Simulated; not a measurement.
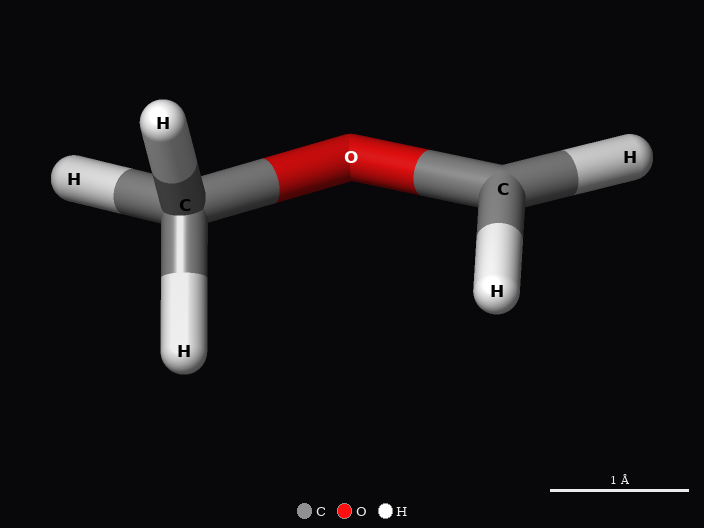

The picture shows the input geometry.

Input:

```yaml
crystal:
  periodic: [false, false, false]
  atoms:
    - {symbol: C, position_ang: [-0.586495, 0.912922, -0.728621]}
    - {symbol: O, position_ang: [0.587928, 0.317820, -0.452310]}
    - {symbol: C, position_ang: [0.505335, -0.758060, 0.453579]}
    - {symbol: H, position_ang: [-1.396617, 0.822304, -0.011280]}
    - {symbol: H, position_ang: [-0.505133, 1.765511, -1.387365]}
    - {symbol: H, position_ang: [0.073116, -0.432333, 1.407022]}
    - {symbol: H, position_ang: [1.519543, -1.117217, 0.621953]}
    - {symbol: H, position_ang: [-0.105474, -1.568044, 0.041223]}
basis:
  gaussian: {orbitals: def2-SVP}
magnetization: {spin_polarized: true, initial_magnetization: 1}
hamiltonian: {xc: {name: PBE}, dispersion: d4}
md: {timestep: 1 fs, n_steps: 20, ensemble: nvt_langevin, temperature: 500, initial_velocities: maxwell_boltzmann, friction: 0.01, seed: 278}
```

It was started with:

```sh
dft run in.yaml --threads 2 --pin off --events-out ev --progress --plain --max-ram 31744MiB --backend cpu
```

Result (its end):

```
mean field -4191.59093971 eV, -154.0381258720 hartree, gradient 1.2e-5 eV, S^2 0.752129; 0 other end points of the search recorded, 0 dependent functions left out
the calculation of the forces begins
reference -4191.59096630 eV, -154.0381268490 hartree; 13, 12 occupied and 54, 55 virtual orbitals, 749 factors
md step    19: t =    19.00 fs  T =   296.7 K  F+E_penalty+E_count = -4191.67860096 eV  E_kin = 0.306834 eV  (31 SCF iters, 3 dispersion substeps)
these checks for a lower state are left out or cut short: starts, cluster_reference, orbital_swaps, neighbouring_geometries, increment
749 factors; their error is unknown
mean field -4191.58753501 eV, -154.0380007516 hartree, gradient 1.1e-5 eV, S^2 0.752107; 0 other end points of the search recorded, 0 dependent functions left out
the calculation of the forces begins
reference -4191.58756161 eV, -154.0380017289 hartree; 13, 12 occupied and 54, 55 virtual orbitals, 749 factors
749 factors; their error is unknown
mean field -4191.58753501 eV, -154.0380007516 hartree, gradient 1.1e-5 eV, S^2 0.752107; 1 other end points of the search recorded, 0 dependent functions left out
the calculation of the forces begins
reference -4191.58756161 eV, -154.0380017289 hartree; 13, 12 occupied and 54, 55 virtual orbitals, 749 factors
md step    20: t =    20.00 fs  T =   300.2 K  F+E_penalty+E_count = -4191.67519145 eV  E_kin = 0.310392 eV  (29 SCF iters, 3 dispersion substeps)
Total energy: -4191.67521805 eV, -154.0412230438 hartree
Atom 0 at    -0.581734     0.941282    -0.748877 Å, force     0.945945     0.378814    -0.423293 eV/Å
Atom 1 at     0.625663     0.392125    -0.424984 Å, force    -0.107982    -1.129560    -0.161155 eV/Å
Atom 2 at     0.498429    -0.805734     0.411004 Å, force    -2.625090     0.832345    -1.626857 eV/Å
Atom 3 at    -1.339345     1.203706     0.014177 Å, force     0.001291    -0.356577     0.330068 eV/Å
Atom 4 at    -0.413935     1.681315    -1.543639 Å, force    -0.243791     0.168471    -0.152080 eV/Å
Atom 5 at     0.104340    -0.347784     1.309626 Å, force    -0.264501    -0.464066     1.396150 eV/Å
Atom 6 at     1.448589    -1.310606     0.578449 Å, force     0.478721    -0.150939    -0.219700 eV/Å
Atom 7 at    -0.377603    -1.467064    -0.058471 Å, force     1.815407     0.721511     0.856868 eV/Å
Dipole moment:    -0.053721    -0.139766     0.221275 e Å
```

Self-consistency was reached.

Time and hardware: the run behind this (8 atoms in its input) took 18 s on 2 threads (processor not recorded). The program was a development build.
